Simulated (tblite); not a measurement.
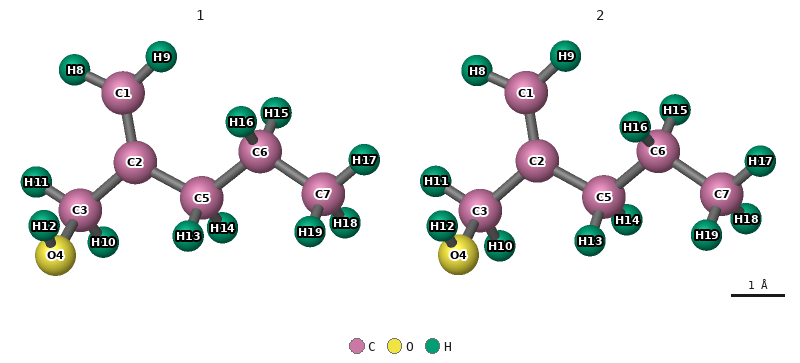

Two geometries of C6H12O, drawn at one scale. One is the start of a relaxation, the other its converged end. Style: ball-and-stick. Shown at a tilt.

Theory: GFN2-xTB geometry optimisation, gas phase (tblite). 

**Which geometry has the lower energy?**

Structure 2 is the relaxed one. H13 moves most after the best rigid fit: 0.25 Å. Largest moves by element: H 0.25 Å, O 0.13 Å, C 0.12 Å. Near-neighbour distances that change, for instance: C1–C2 1.351 → 1.323 Å, C3–O4 1.431 → 1.414 Å, C3–H11 1.082 → 1.099 Å, C1–H8 1.086 → 1.078 Å. Among the angles between lasting bonds that change: C2–C3–O4 108.2° → 112.2°, O4–C3–H10 109.0° → 105.1°, C2–C3–H11 112.8° → 110.3°. After 76 geometry steps the energy has fallen by 10.0 kJ/mol.
